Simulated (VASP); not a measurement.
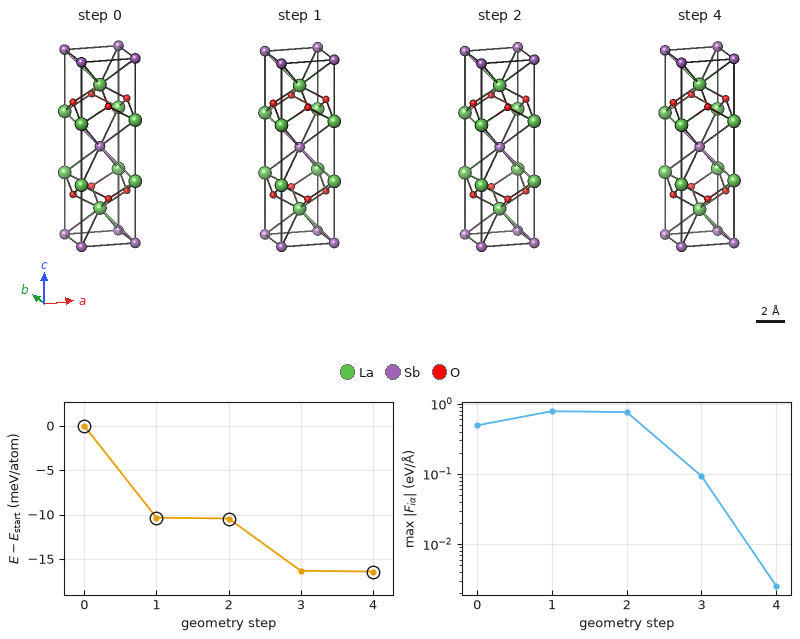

Frames of a relaxation of a crystal of La₂SbO₂ (a generated structure, set up in I4/mmm), marked on the history of the run. The picture is a ball-and-stick view of the conventional cell (2 times the calculation's cell), seen slightly off an axis. Lengths and directions refer to the drawn axes.

The run lets cell and atoms move.

Level of theory: Kohn-Sham DFT of a periodic cell, LDA, VASP PAW LDA potentials, recommended in VASP 6.6.1.

Input file:
```
PREC = Accurate
ENCUT = 600
EDIFF = 1E-6
ISMEAR = 0
SIGMA = 0.03
LREAL = F
LASPH = T
NELM = 80
ALGO = Normal
ISIF = 3
LWAVE = F
LCHARG = F
IBRION = 2
NSW = 90
EDIFFG = -0.01
```

Run as
```bash
cat potpaw_LDA.64/La/POTCAR potpaw_LDA.64/Sb/POTCAR potpaw_LDA.64/O/POTCAR > POTCAR
mpirun -np 1 vasp_std > vasp.out
```

Describe the path.

The run was cut off at its time limit before the relaxation converged, so the last structure is only a point on the way. The largest moves relative to the cell, 0.062 Å, are those of La atoms. O and Sb stay in place. Cell: a = b 4.067 → 3.971 Å (−2.4 %), c 13.705 → 13.672 Å (−0.2 %). Volume −4.9 %. Near-neighbour distances that change, for instance: La–Sb 3.663 → 3.568 Å, La–O 2.340 → 2.329 Å. Bond angles that change, for instance: La–O–La 120.7° → 117.0°. The space group stays I4/mmm (No. 139). After 4 geometry steps the energy has fallen by 16.4 meV per atom. The largest force component goes from 0.49 to 0.0025 eV/Å. Pressure: −2.31 GPa at the start and 0.17 GPa at the end. From step 0 to 1: La atoms move most (0.02 Å), volume −4.7 %, energy −10.3 meV per atom. From step 1 to 2: volume +0.4 %, energy −0.1 meV per atom. From step 2 to 4: La atoms move most (0.04 Å), volume −0.6 %, energy −6.0 meV per atom.

| step | E − E(0), meV/atom | largest force component, eV/Å | pressure, GPa | volume, Å³/atom |
| --- | --- | --- | --- | --- |
| 0 | 0.00 | 0.4913 | -2.31 | 22.673 |
| 1 | -10.34 | 0.7825 | 1.58 | 21.616 |
| 2 | -10.44 | 0.7592 | 1.23 | 21.702 |
| 3 | -16.33 | 0.0931 | 0.04 | 21.548 |
| 4 | -16.41 | 0.0025 | 0.17 | 21.564 |

Cost: the LDA cell relaxation behind this (5 atoms in its input) was stopped at its time limit after 51 min of wall time on one MPI rank of AMD EPYC 7R13 (Zen 3). The host was shared with other jobs.
